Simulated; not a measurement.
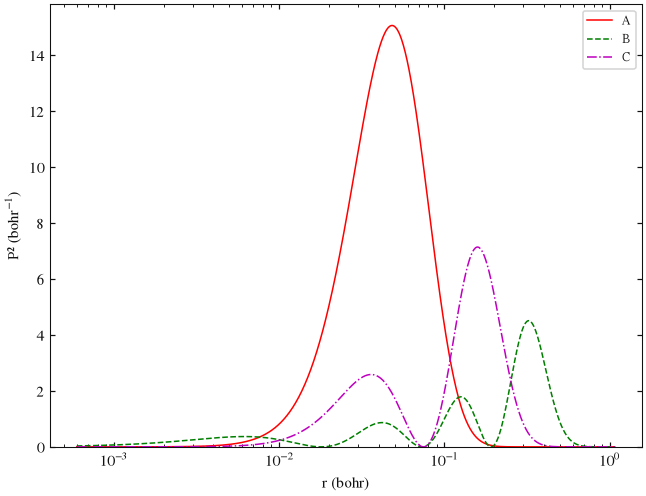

System: the polonium ion Po⁵⁴⁺, configuration [Ar] 3d10 4s2. Theory: Dirac Kohn-Sham, PBE, spin-unpolarised, spherical densities, finite nucleus (computed with the in-house radial solver).

The plot shows the radial probability densities P² (large components) of 3p3/2, 2p3/2 and 4s.

**Which curve belongs to which orbital?**

A is 2p3/2; B is 4s; C is 3p3/2. 2p3/2: outer maximum at 0.0483 bohr, ⟨r⟩ = 0.0619 bohr, 0 nodes, eigenvalue −16.72 keV; 3p3/2: outer maximum at 0.159 bohr, ⟨r⟩ = 0.171 bohr, 1 node, eigenvalue −6097 eV; 4s: outer maximum at 0.324 bohr, ⟨r⟩ = 0.326 bohr, 3 nodes, eigenvalue −3433 eV.

The run behind this needed 0.07 s of wall time on one thread (processor not recorded).
